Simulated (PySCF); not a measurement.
C$_{5}$H$_{8}$BF$_{3}$O

```xyz
18

C    -2.3077   -1.2671   -0.1181
C    -1.2417   -0.5413    0.1866
C     0.1410   -1.0602    0.4098
B     1.0746   -0.7523   -0.8793
O     1.9987    0.1777   -0.9642
C     2.3707    1.1430   -0.0092
C    -1.3604    0.9572    0.2656
F    -0.7400    1.4721    1.3460
F    -0.8001    1.5716   -0.7981
F    -2.6246    1.3983    0.3204
H    -3.2726   -0.8238   -0.2922
H    -2.2387   -2.3370   -0.1977
H     0.0809   -2.1367    0.5631
H     0.5465   -0.6102    1.3178
H     0.9387   -1.4029   -1.8461
H     2.1901    0.8076    1.0142
H     1.8025    2.0582   -0.1881
H     3.4334    1.3519   -0.1421
```

Geometry: GFN2-xTB.

These are results of PySCF, PBE0/pcSseg-1, SCF density, gas phase, non-relativistic, not measurements.

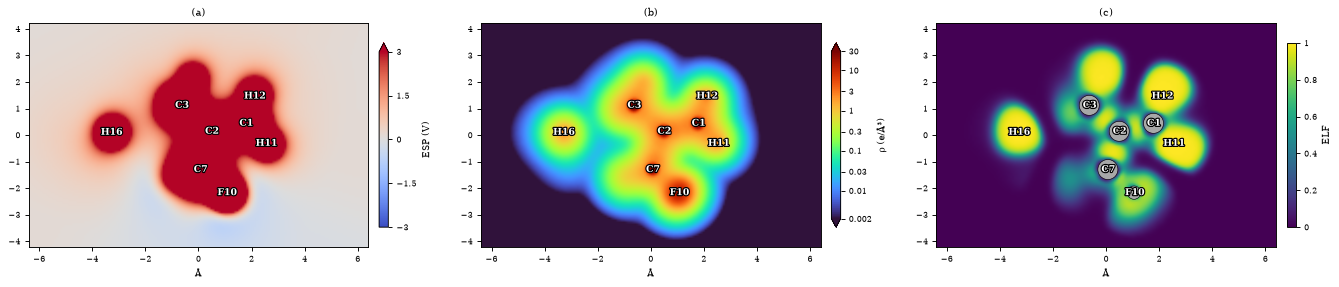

Figure 1. (a) molecular electrostatic potential; (b) total electron density; (c) electron localisation function on the plane of atoms C1, C2 and C3. Grey discs cover the atomic cores in the ELF map.

Question: Read the bonding off the picture.

Answer:
- Atoms in the plane: C, F and H.
- C–C (1.33 Å): ρ is about 2.3 e/Å³ halfway; the ELF peaks at about 0.90 between the atoms (a short, multiple covalent bond).
- C–F (1.34 Å): ρ at the midpoint is about 2.4 e/Å³; the ELF peaks at about 0.85 between the atoms (a shared but strongly polarised pair).
- C–H (1.08 Å): ρ at the midpoint is about 2.1 e/Å³; the ELF climbs to about 1 towards the hydrogen, as it does in any bond to H: a covalent bond by its length.
- C–C (1.49 Å): ρ at the midpoint is about 1.7 e/Å³; the ELF peaks at about 0.95 between the atoms (a shared electron pair).
- The ELF also peaks beside F10, away from the bonds: lone-pair regions.
- In this plane, outside the dense part of the molecule, the potential is most negative (−0.6 V) near F10.

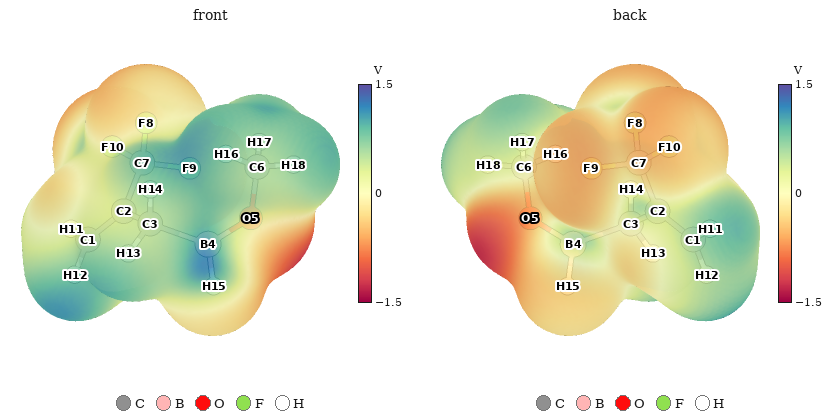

Figure 2. The electrostatic potential painted on the density surface at 0.002 e/bohr³, seen from the front and from behind; red is negative and blue positive.

Question: Where is the surface potential most negative and most positive?

Answer: The most negative region (about −1.2 V, or −28 kcal/mol for a unit charge) lies over O5, the most positive (about +1.1 V, or +25 kcal/mol for a unit charge) over B4, H12 and H16. O5 is a likely acceptor of a hydrogen bond.

Question: What dipole moment does the calculation give?

Answer: Its dipole moment is 1.84 D.

The PBE0/pcSseg-1 NMR shielding run behind this (18 atoms in its input) took 53 s of wall time on one thread of Arm Neoverse V1, with a peak memory of 0.94 GiB. The host was shared with other jobs.
